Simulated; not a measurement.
# C3H3N: frequency calculation

The run: frequency calculation of C3H3N (Z-propargylimine). Method and program: HF/3-21G, RHF.

The geometry was optimised with HF/3-21G. Figures and captions count atoms from 1; the log counts them from 0 in places.

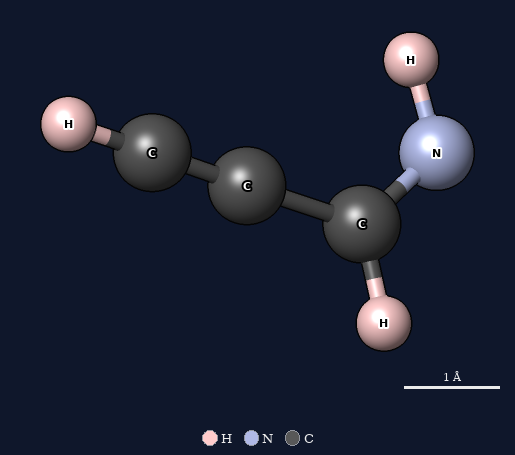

*The structure as given in the input (ball-and-stick view, seen at a tilt).*

Bond lengths as drawn: C–C 1.19 to 1.44 Å, C–H 1.05 to 1.07 Å, C–N 1.26 Å and H–N 1.01 Å.

Input:
```yaml
crystal:
  periodic: [false, false, false]
  atoms:
    - symbol: H
      position_ang: [0.058761, -1.968973, 0.304978]
    - symbol: "N"
      position_ang: [0.565223, -1.402079, 0.977388]
    - symbol: C
      position_ang: [0.517812, -0.160354, 0.770005]
    - symbol: C
      position_ang: [-0.173603, 0.501165, -0.308081]
    - symbol: C
      position_ang: [-0.748866, 1.032343, -1.202894]
    - symbol: H
      position_ang: [1.035808, 0.489260, 1.449961]
    - symbol: H
      position_ang: [-1.255126, 1.508638, -1.991346]
basis:
  gaussian:
    orbitals: 3-21G.json
total_charge: 0
hamiltonian:
  xc: hf
phonons:
  temperatures: {t_min: 298.15, t_max: 298.15, t_step: 1}
```

Launched with:
```bash
dft run job.yaml --threads 1 --pin off --max-ram 3480MiB --events-out events.jsonl --progress --plain --runs-dir runs
```

What the program printed:
```
Functional definition: HF
  name "HF"
  exchange = exact_x
  correlation = 0
626 factors; integrals over basis functions are off by at most 6.0e-4 eV
mean field evaluation 1: about -4589.9402 eV, gradient 2.7e1 eV
mean field evaluation 2: about -4589.9451 eV, gradient 2.7e1 eV
mean field evaluation 4: about -4591.8984 eV, gradient 3.5e0 eV
mean field evaluation 8: about -4591.9513 eV, gradient 8.1e-2 eV
mean field -4591.95122118 eV, -168.7510948421 hartree, gradient 1.4e-5 eV, S^2 0.000000; 0 other end points of the search recorded, 0 dependent functions left out
the calculation of the forces begins
reference -4591.95122118 eV, -168.7510948421 hartree; 14, 14 occupied and 28, 28 virtual orbitals, 626 factors
these checks for a lower state are left out or cut short: stability, starts, cluster_reference, orbital_swaps, neighbouring_geometries, increment
626 factors; integrals over basis functions are off by at most 6.0e-4 eV
mean field evaluation 16: about -4591.9512 eV, gradient 4.0e-6 eV
mean field -4591.95117877 eV, -168.7510932835 hartree, gradient 1.9e-6 eV, S^2 0.000000; 0 other end points of the search recorded, 0 dependent functions left out
[... from here on the field's lines of each further geometry are left out, up to the last ...]
the calculation of the forces begins
reference -4591.95113956 eV, -168.7510918426 hartree; 14, 14 occupied and 28, 28 virtual orbitals, 626 factors
these checks for a lower state are left out or cut short: stability, starts, cluster_reference, orbital_swaps, neighbouring_geometries, increment
626 factors; integrals over basis functions are off by at most 6.0e-4 eV
mean field -4591.95114085 eV, -168.7510918900 hartree, gradient 1.9e-6 eV, S^2 0.000000; 0 other end points of the search recorded, 0 dependent functions left out
the calculation of the forces begins
reference -4591.95114085 eV, -168.7510918900 hartree; 14, 14 occupied and 28, 28 virtual orbitals, 626 factors
Total energy: -4591.95122118 eV, -168.7510948421 hartree
Atom 0 at     0.058761    -1.968973     0.304978 Å, force    -0.000051     0.000182    -0.000136 eV/Å
Atom 1 at     0.565223    -1.402079     0.977388 Å, force     0.000145    -0.000091     0.000232 eV/Å
Atom 2 at     0.517812    -0.160354     0.770005 Å, force     0.000105    -0.000291     0.000268 eV/Å
Atom 3 at    -0.173603     0.501165    -0.308081 Å, force     0.000243     0.000074     0.000375 eV/Å
Atom 4 at    -0.748866     1.032343    -1.202894 Å, force    -0.000235    -0.000041    -0.000316 eV/Å
Atom 5 at     1.035808     0.489260     1.449961 Å, force    -0.000118    -0.000013    -0.000240 eV/Å
Atom 6 at    -1.255126     1.508638    -1.991346 Å, force    -0.000088     0.000180    -0.000184 eV/Å
Dipole moment:    -0.232874     0.234145    -0.364364 e Å
Vibrations: 260.39 393.57 679.95 917.22 928.16 967.54 998.20 1262.03 1365.56 1540.82 1813.69 2399.19 3330.18 3590.29 3657.47 cm⁻¹, zero-point energy 1.494273 eV
```

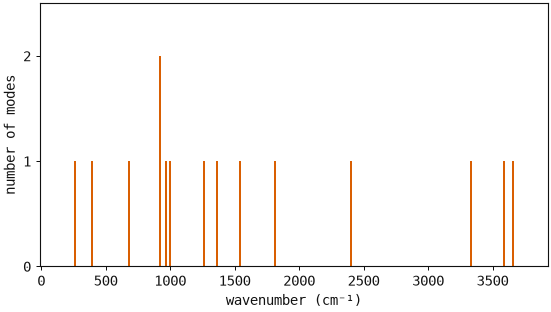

*Harmonic vibrational wavenumbers from the force constants; neighbouring modes closer than 15 cm⁻¹ are counted in one stick.*

15 modes from 260 to 3657 cm⁻¹, none imaginary.

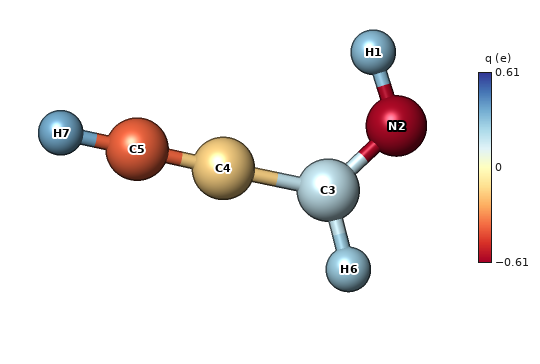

*Mulliken charges, as the colour of each atom (ball-and-stick view, seen at a tilt; atoms are numbered from 1 in the order of the input).*

By element: H +0.27 to +0.35, N −0.58 and C −0.38 to +0.19 e.

Summary:

| quantity | value |
| --- | --- |
| outcome | converged |
| total energy | −168.751095 hartree |
| basis functions | 42 |
| largest force | 0.000 eV/Å |
| zero-point energy | 0.054914 hartree |
| dipole moment | 2.36 D |
| wavenumbers, lowest and highest | 260 and 3657 cm⁻¹ |
| hardware | 1 thread of Arm Neoverse V1, 24 GiB of memory available, shared host |
| wall time | 14 s |
| peak memory | 0.083 GiB |
